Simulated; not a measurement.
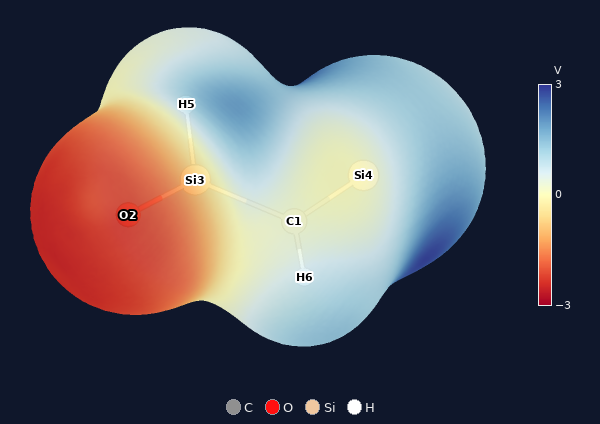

Figure 1: CH₂OSi₂ (SMILES O=[SiH]C=[Si]). The electrostatic potential painted on the density surface at 0.002 e/bohr³, seen at a tilt; the colour scale runs from red (negative) to blue (positive).

Geometry: B3LYP/6-31G*.

These are results of isolated molecule in a Gaussian basis; Kohn-Sham density functional theory, functional PBE0, not measurements.

```tsv
atom	x (Å)	y (Å)	z (Å)
C	1.5335	-0.1463	-1.1928
O	-0.1805	-1.7763	0.6732
Si	-0.0163	-0.6705	-0.3809
Si	1.5644	1.1156	-2.3629
H	-1.1689	0.1338	-0.8775
H	2.4143	-0.7060	-0.8636
```

Q: Describe the electrostatic potential map.

A: The most negative region (about −2.5 V) lies over O2, the most positive (about +2.8 V) over Si4. O2 is a likely acceptor of a hydrogen bond.

Q: What dipole moment does the calculation give?

A: Its dipole moment is 6.00 D.

Timing: the run behind this (6 atoms in its input) needed 4.2 s on one thread of Intel Xeon 6975P-C (Granite Rapids). The host was shared with other jobs. The program was a development build.
